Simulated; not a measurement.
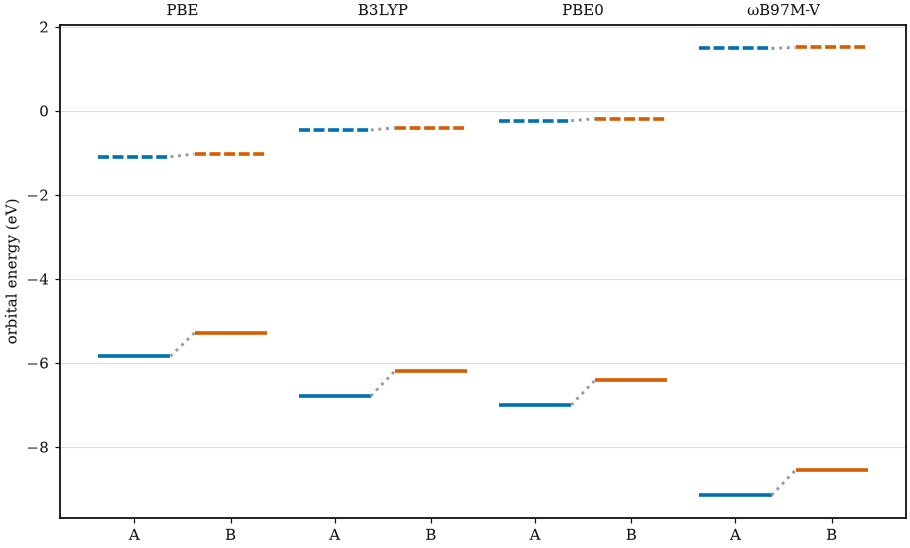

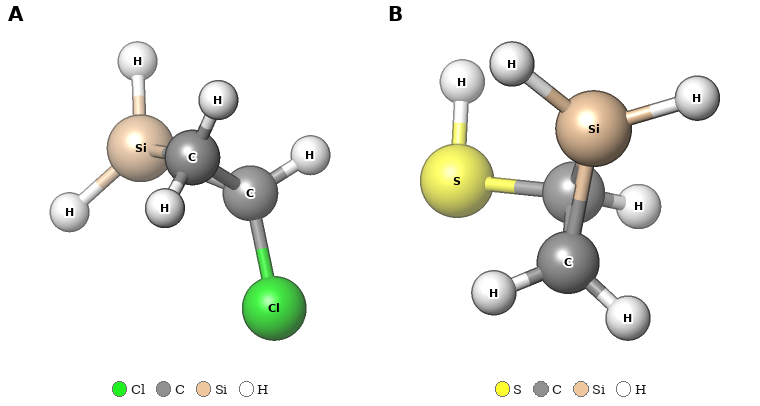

One change: A, C₂H₅ClSi (SMILES Cl[C@@H]1C[SiH2]1), becomes B, C₂H₆SSi (SMILES S[C@@H]1C[SiH2]1). Cl on C is replaced by SH. HOMO (solid) and LUMO (dashed) computed in def2-TZVPP at PBE0-D4/def2-TZVP geometries, both minima by their frequencies, gas phase. Empty levels above zero depend strongly on the basis.

### What does the change do to HOMO and LUMO?

PBE: the HOMO rises by 0.56 eV, the LUMO rises by 0.07 eV, and the separation goes from 4.75 to 4.25 eV. B3LYP: the HOMO rises by 0.60 eV, the LUMO rises by 0.05 eV, and the separation goes from 6.33 to 5.78 eV. PBE0: the HOMO rises by 0.59 eV, the LUMO rises by 0.05 eV, and the separation goes from 6.77 to 6.22 eV. ωB97M-V: the HOMO rises by 0.60 eV, the LUMO rises by 0.03 eV, and the separation goes from 10.63 to 10.06 eV.

### Do the functionals agree on the effect?

They agree on the direction for both levels; the HOMO shift lies between 0.56 and 0.60 eV and the LUMO shift between 0.03 and 0.07 eV, while the separations themselves differ by up to 5.9 eV between functionals.
